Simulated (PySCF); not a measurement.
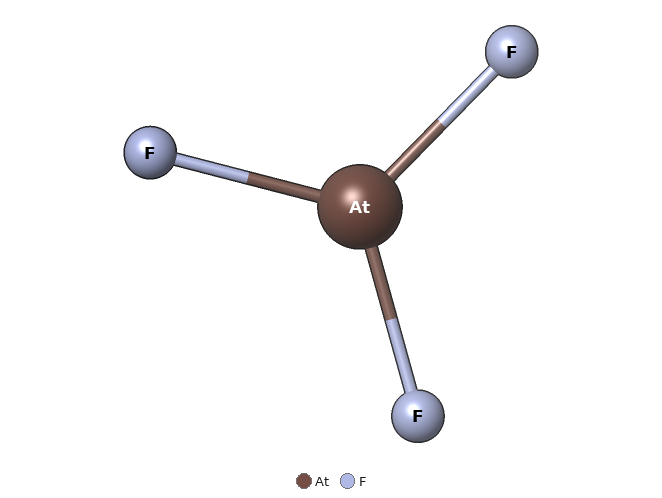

All atoms lie in one plane, which faces the viewer. Computed geometry: PBE0/def2-TZVP with core potentials optimisation.

Q: Which symmetry elements does this geometry have?

A: It has 1 C3 axis, 3 C2 axes, 1 S3 axis and 4 mirror planes, so the point group is D3h. The group has 12 operations. The geometry is achiral, and symmetry forbids a dipole moment.

This isn't the lowest structure that the search found: a singlet minimum of C2v symmetry lies 7 kJ/mol lower at the level of the geometry.

Run time: one of the runs behind this (4 atoms in its input) took 22 s on 4 threads (processor not recorded).
